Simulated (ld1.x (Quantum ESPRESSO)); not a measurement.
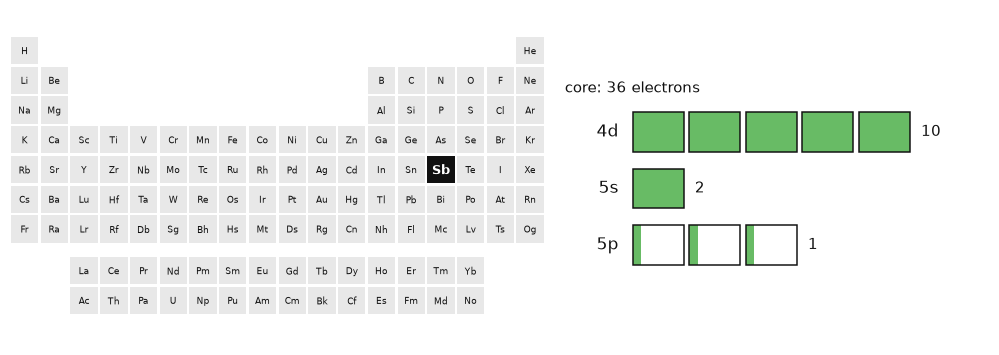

Figure 1. Left, the place of antimony in the periodic table; right, the valence shells of the reference configuration: a box for each of the 2l + 1 orbitals, shaded by the share of the shell that is filled, with the electron count at the right.

**Sb: pseudopotential generation (part 1 of 2)**

System: antimony (Sb, Z = 51), core [Kr], reference valence 4d10 5s2 5p1 (an ion of charge +2), valence charge 15.
Method: PAW potential, PW91, scalar-relativistic, made with ld1.x (Quantum ESPRESSO) 7.5.

The input:
```
 &input
   title='Sb', zed=51., rel=1, dft='PW91', iswitch=3,
   config='[Kr] 4d10 5s2 5p1',
   nld=3, rlderiv=2.75, eminld=-6.0, emaxld=5.0, deld=0.02
 /
 &inputp
   pseudotype=3, lpaw=.true., tm=.true., lloc=-1, rcloc=2.35,
   nlcc=.true., new_core_ps=.true., rcore=0.95,
   which_augfun='PSQ', rmatch_augfun_nc=.true.,
   file_pseudopw='Sb.UPF', file_wfcaegen='ae.wfc', file_wfcncgen='nc.wfc', file_beta='beta', file_chi='chi', file_wfcusgen='us.wfc'
 /
6
5S  1  0   2.00   0.00  1.65  2.15  0.0
5S  1  0   0.00   3.20  1.65  2.15  0.0
5P  2  1   1.00   0.00  2.00  2.55  0.0
5P  2  1   0.00   0.85  2.00  2.55  0.0
4D  3  2  10.00   0.00  1.05  1.15  0.0
4D  3  2   0.00  -2.70  1.05  1.15  0.0
 &test
   configts(1)='4d10 5s2 5p1'
 /
```

Input of the test run:
```
 &input
   title='Sb', zed=51., rel=1, dft='PW91', iswitch=2,
   config='[Kr] 4d10 5s2 5p1'
 /
 &test
   file_pseudo='Sb.UPF', nconf=8,
   configts(1)='4d10 5s2 5p1',
   configts(2)='4d10 5s2 5p3',
   configts(3)='4d10 5s2 5p2',
   configts(4)='4d10 5s2 5p0',
   configts(5)='4d10 5s1 5p4',
   configts(6)='4d10 5s0 5p5',
   configts(7)='4d10 5s2 5p3.3',
   configts(8)='4d9 5s2 5p4'
 /
```

Hardware: 1 CPU thread, shared host.

Launched with:
```bash
ld1.x < Sb.in > Sb.out
```

The program's output:
```
     Program LD1 v.7.5
     --------------------------- All-electron run ----------------------------

     Sb
     scalar relativistic calculation

     atomic number is 51.00
     dft =PW91   lsd =0 sic =0 latt =0  beta=0.20 tr2=1.0E-14
     Exchange-correlation= PW91
                           (   1   4   2   2   0   0   0)
     mesh =1243 r(mesh) =  98.80758 a.u. xmin = -7.00 dx = 0.01250
     1 Ry =  13.60569312 eV, c = 137.03599908

     n l     nl                  e(Ry)          e(Ha)          e(eV)
     1 0     1S 1( 2.00)     -2229.0800     -1114.5400    -30328.1780
     2 0     2S 1( 2.00)      -340.3658      -170.1829     -4630.9129
     2 1     2P 1( 6.00)      -305.7241      -152.8620     -4159.5881
     3 0     3S 1( 2.00)       -67.8232       -33.9116      -922.7818
     3 1     3P 1( 6.00)       -56.5312       -28.2656      -769.1457
     4 0     4S 1( 2.00)       -12.2987        -6.1493      -167.3322
     4 1     4P 1( 6.00)        -8.8405        -4.4203      -120.2812
     3 2     3D 1(10.00)       -39.2940       -19.6470      -534.6222
     4 2     4D 1(10.00)        -3.8166        -1.9083       -51.9279
     5 0     5S 1( 2.00)        -2.1704        -1.0852       -29.5293
     5 1     5P 1( 1.00)        -1.4824        -0.7412       -20.1695

     final scf error:  6.4E-15 reached in  24 iterations

     Etot =  -12962.983058 Ry,   -6481.491529 Ha, -176370.369443 eV

     Ekin =   13558.148699 Ry,    6779.074350 Ha,  184468.010518 eV
     Encl =  -31284.085776 Ry,  -15642.042888 Ha, -425641.670695 eV
     Eh   =    5104.032431 Ry,    2552.016216 Ha,   69443.898948 eV
     Exc  =    -341.078413 Ry,    -170.539206 Ha,   -4640.608213 eV

     normalization and overlap integrals

     s(1S/1S) =  1.000000  <r> =   0.0284  <r2> =    0.0011  r(max) =   0.0184
     s(2S/2S) =  1.000000  <r> =   0.1226  <r2> =    0.0177  r(max) =   0.1034
     s(2P/2P) =  1.000000  <r> =   0.1071  <r2> =    0.0140  r(max) =   0.0826
     s(3S/3S) =  1.000000  <r> =   0.3306  <r2> =    0.1249  r(max) =   0.2991
     s(3P/3P) =  1.000000  <r> =   0.3288  <r2> =    0.1254  r(max) =   0.2918
     s(4S/4S) =  1.000000  <r> =   0.7905  <r2> =    0.7067  r(max) =   0.7266
     s(4P/4P) =  1.000000  <r> =   0.8518  <r2> =    0.8282  r(max) =   0.7639
     s(3D/3D) =  1.000000  <r> =   0.3054  <r2> =    0.1106  r(max) =   0.2449
     s(4D/4D) =  1.000000  <r> =   1.0250  <r2> =    1.2383  r(max) =   0.8442
     s(5S/5S) =  1.000000  <r> =   2.0854  <r2> =    4.8943  r(max) =   1.8325
     s(5P/5P) =  1.000000  <r> =   2.4957  <r2> =    7.0482  r(max) =   2.1558

     ------------------------ End of All-electron run ------------------------

     --------------------- Generating PAW atomic setup --------------------

      Generating local potential from pseudized AE potential:
      Matching radius rcloc =   2.3500

      Local pseudo, rcloc= 2.324 Estimated cut-off energy=     4.28 Ry

      Computing core charge for nlcc:

       r > 0.96 : true rho core
      Core charge pseudized with two Bessel functions
      Integrated core pseudo-charge :  12.60
      Wfc-us  5S rcutus= 2.156  Estimated cut-off energy=    10.23 Ry
      Wfc-us  5S rcutus= 2.156  Estimated cut-off energy=    22.19 Ry
      Wfc-us  5P rcutus= 2.568  Estimated cut-off energy=    11.84 Ry
      Wfc-us  5P rcutus= 2.568  Estimated cut-off energy=    20.42 Ry
      Wfc-us  4D rcutus= 1.154  Estimated cut-off energy=    86.85 Ry
      Wfc-us  4D rcutus= 1.154  Estimated cut-off energy=    90.83 Ry

     Required augmentation: PSQ   radius:    2.550000

     Q pseudized with Bessel functions
     Expected ecutrho=     380.0897 due to l1=  2   l2=  2

     Estimated PAW energy = -475.603379 Ryd

     The PAW screened D coefficients
     2.45271     1.45259     0.00000     0.00000     0.00000     0.00000
     1.45259     1.19642     0.00000     0.00000     0.00000     0.00000
     0.00000     0.00000     0.93273     0.88202     0.00000     0.00000
     0.00000     0.00000     0.88202     0.89208     0.00000     0.00000
     0.00000     0.00000     0.00000     0.00000    -8.24805    -5.02714
     0.00000     0.00000     0.00000     0.00000    -5.02714    -3.09701

     The PAW descreened D coefficients (US)
     0.69977     2.90813     0.00000     0.00000     0.00000     0.00000
     2.90813     0.51367     0.00000     0.00000     0.00000     0.00000
     0.00000     0.00000     0.13268    -0.00544     0.00000     0.00000
     0.00000     0.00000    -0.00544    -0.17800     0.00000     0.00000
     0.00000     0.00000     0.00000     0.00000    -7.71688    -4.67037
     0.00000     0.00000     0.00000     0.00000    -4.67037    -2.85743

     ------------------- End of pseudopotential generation -------------------

     --------------------------- All-electron run ----------------------------

     Sb
     scalar relativistic calculation

     atomic number is 51.00
     dft = SLA  PW   GGX  GGC   lsd =0 sic =0 latt =0  beta=0.20 tr2=1.0E-14
     Exchange-correlation=  SLA  PW   GGX  GGC
                           (   1   4   2   2   0   0   0)
     mesh =1243 r(mesh) =  98.80758 a.u. xmin = -7.00 dx = 0.01250
     1 Ry =  13.60569312 eV, c = 137.03599908

     n l     nl                  e(Ry)          e(Ha)          e(eV)
     1 0     1S 1( 2.00)     -2229.0800     -1114.5400    -30328.1780
     2 0     2S 1( 2.00)      -340.3658      -170.1829     -4630.9129
     2 1     2P 1( 6.00)      -305.7241      -152.8620     -4159.5881
     3 0     3S 1( 2.00)       -67.8232       -33.9116      -922.7818
     3 1     3P 1( 6.00)       -56.5312       -28.2656      -769.1457
     4 0     4S 1( 2.00)       -12.2987        -6.1493      -167.3322
     4 1     4P 1( 6.00)        -8.8405        -4.4203      -120.2812
     3 2     3D 1(10.00)       -39.2940       -19.6470      -534.6222
     4 2     4D 1(10.00)        -3.8166        -1.9083       -51.9279
     5 0     5S 1( 2.00)        -2.1704        -1.0852       -29.5293
     5 1     5P 1( 1.00)        -1.4824        -0.7412       -20.1695

     final scf error:  6.4E-15 reached in  24 iterations

     Etot =  -12962.983058 Ry,   -6481.491529 Ha, -176370.369443 eV

     Ekin =   13558.148699 Ry,    6779.074350 Ha,  184468.010518 eV
     Encl =  -31284.085776 Ry,  -15642.042888 Ha, -425641.670695 eV
     Eh   =    5104.032431 Ry,    2552.016216 Ha,   69443.898948 eV
     Exc  =    -341.078413 Ry,    -170.539206 Ha,   -4640.608213 eV

     normalization and overlap integrals

     s(1S/1S) =  1.000000  <r> =   0.0284  <r2> =    0.0011  r(max) =   0.0184
     s(2S/2S) =  1.000000  <r> =   0.1226  <r2> =    0.0177  r(max) =   0.1034
     s(2P/2P) =  1.000000  <r> =   0.1071  <r2> =    0.0140  r(max) =   0.0826
     s(3S/3S) =  1.000000  <r> =   0.3306  <r2> =    0.1249  r(max) =   0.2991
     s(3P/3P) =  1.000000  <r> =   0.3288  <r2> =    0.1254  r(max) =   0.2918
     s(4S/4S) =  1.000000  <r> =   0.7905  <r2> =    0.7067  r(max) =   0.7266
     s(4P/4P) =  1.000000  <r> =   0.8518  <r2> =    0.8282  r(max) =   0.7639
     s(3D/3D) =  1.000000  <r> =   0.3054  <r2> =    0.1106  r(max) =   0.2449
     s(4D/4D) =  1.000000  <r> =   1.0250  <r2> =    1.2383  r(max) =   0.8442
     s(5S/5S) =  1.000000  <r> =   2.0854  <r2> =    4.8943  r(max) =   1.8325
     s(5P/5P) =  1.000000  <r> =   2.4957  <r2> =    7.0482  r(max) =   2.1558

     ------------------------ End of All-electron run ------------------------

     Computing logarithmic derivative in   2.75094
     Computing logarithmic derivative in   2.75094
     Computing the partial wave expansion
     R is outside the sphere for l=    0 j= 0.00
     R is outside the sphere for l=    0 j= 0.00
     R is outside the sphere for l=    1 j= 0.00
     R is outside the sphere for l=    1 j= 0.00
     R is outside the sphere for l=    2 j= 0.00
     R is outside the sphere for l=    2 j= 0.00

     ---------------------- Testing the pseudopotential ----------------------

     Sb
     scalar relativistic calculation

     atomic number is 51.00   valence charge is 15.00
     dft = SLA  PW   GGX  GGC   lsd =0 sic =0 latt =0  beta=0.20 tr2=1.0E-14
     mesh =1243 r(mesh) =  98.80758 xmin = -7.00 dx = 0.01250

     n l     nl             e AE (Ry)        e PS (Ry)    De AE-PS (Ry)
     3 2     4D   1(10.00)       -3.81663       -3.81663        0.00000
     1 0     5S   1( 2.00)       -2.17036       -2.17036        0.00000
     2 1     5P   1( 1.00)       -1.48243       -1.48243        0.00000

     eps = 2.7E-15  iter =  3

     Etot =  -12962.983058 Ry,   -6481.491529 Ha, -176370.369443 eV
     Etotps =  -475.603386 Ry,    -237.801693 Ha,   -6470.913725 eV

     Ekin =     292.662465 Ry,     146.331232 Ha,    3981.875684 eV
     Encl =    -549.188434 Ry,    -274.594217 Ha,   -7472.089299 eV
     Ehrt =     122.000995 Ry,      61.000497 Ha,    1659.908097 eV
     Ecxc =    -341.078412 Ry,    -170.539206 Ha,   -4640.608206 eV
     (Ecc =     -28.342265 Ry,     -14.171132 Ha,    -385.616154 eV)

     ---------------------- End of pseudopotential test ----------------------
```

Output of the test run (extracts):
```
     ---------------------- Testing the pseudopotential ----------------------

     Sb
     scalar relativistic calculation

     atomic number is 51.00   valence charge is 15.00
     dft =SLA  PW   GGX  GGC   lsd =0 sic =0 latt =0  beta=0.20 tr2=1.0E-14
     mesh =1243 r(mesh) =  98.80758 xmin = -7.00 dx = 0.01250

     n l     nl             e AE (Ry)        e PS (Ry)    De AE-PS (Ry)
     3 2     4D   1(10.00)       -3.81663       -3.81663        0.00000
     1 0     5S   1( 2.00)       -2.17036       -2.17036        0.00000
     2 1     5P   1( 1.00)       -1.48243       -1.48243        0.00000

     eps = 3.6E-15  iter =  3

     Etot =  -12962.983058 Ry,   -6481.491529 Ha, -176370.369443 eV
     Etotps =  -475.603386 Ry,    -237.801693 Ha,   -6470.913724 eV

     Ekin =     292.662465 Ry,     146.331232 Ha,    3981.875684 eV
     Encl =    -549.188434 Ry,    -274.594217 Ha,   -7472.089299 eV
     Ehrt =     122.000995 Ry,      61.000497 Ha,    1659.908097 eV
     Ecxc =    -341.078412 Ry,    -170.539206 Ha,   -4640.608206 eV
     (Ecc =     -28.342265 Ry,     -14.171132 Ha,    -385.616154 eV)

     ---------------------- End of pseudopotential test ----------------------

     ---------------------- Testing the pseudopotential ----------------------

     Sb
     scalar relativistic calculation

     atomic number is 51.00   valence charge is 15.00
     dft =SLA  PW   GGX  GGC   lsd =0 sic =0 latt =0  beta=0.20 tr2=1.0E-14
     mesh =1243 r(mesh) =  98.80758 xmin = -7.00 dx = 0.01250

     n l     nl             e AE (Ry)        e PS (Ry)    De AE-PS (Ry)
     3 2     4D   1(10.00)       -2.46553       -2.46461       -0.00093
     1 0     5S   1( 2.00)       -0.94844       -0.94853        0.00009
     2 1     5P   1( 3.00)       -0.35838       -0.35851        0.00013

     eps = 1.8E-15  iter = 23

     Etot =  -12964.778035 Ry,   -6482.389018 Ha, -176394.791357 eV
     Etotps =  -477.398935 Ry,    -238.699467 Ha,   -6495.343404 eV
     dEtot_ae =      -1.794978 Ry
     dEtot_ps =      -1.795548 Ry,   Delta E=       0.000571 Ry

     Ekin =     294.575998 Ry,     147.287999 Ha,    4007.910626 eV
     Encl =    -570.345593 Ry,    -285.172796 Ha,   -7759.947107 eV
     Ehrt =     140.478893 Ry,      70.239446 Ha,    1911.312708 eV
     Ecxc =    -342.108233 Ry,    -171.054116 Ha,   -4654.619632 eV
     (Ecc =     -28.342265 Ry,     -14.171132 Ha,    -385.616154 eV)

     ---------------------- End of pseudopotential test ----------------------

     ---------------------- Testing the pseudopotential ----------------------

     Sb
     scalar relativistic calculation

     atomic number is 51.00   valence charge is 15.00
     dft =SLA  PW   GGX  GGC   lsd =0 sic =0 latt =0  beta=0.20 tr2=1.0E-14
     mesh =1243 r(mesh) =  98.80758 xmin = -7.00 dx = 0.01250

     n l     nl             e AE (Ry)        e PS (Ry)    De AE-PS (Ry)
     3 2     4D   1(10.00)       -3.09146       -3.09078       -0.00068
     1 0     5S   1( 2.00)       -1.52377       -1.52380        0.00003
     2 1     5P   1( 2.00)       -0.88650       -0.88657        0.00007

     eps = 7.2E-15  iter = 24

     Etot =  -12964.162470 Ry,   -6482.081235 Ha, -176386.416169 eV
     Etotps =  -476.783120 Ry,    -238.391560 Ha,   -6486.964819 eV
     dEtot_ae =      -1.179413 Ry
     dEtot_ps =      -1.179734 Ry,   Delta E=       0.000321 Ry

     Ekin =     293.962991 Ry,     146.981496 Ha,    3999.570250 eV
     Encl =    -560.721438 Ry,    -280.360719 Ha,   -7629.003808 eV
     Ehrt =     131.608077 Ry,      65.804039 Ha,    1790.619114 eV
     Ecxc =    -341.632751 Ry,    -170.816376 Ha,   -4648.150376 eV
     (Ecc =     -28.342265 Ry,     -14.171132 Ha,    -385.616154 eV)

     ---------------------- End of pseudopotential test ----------------------
```

(Continued in part 2.) Outcome of the run: generated.

Time and hardware: the calculation behind this took 2.9 s of wall time on one thread (processor not recorded).
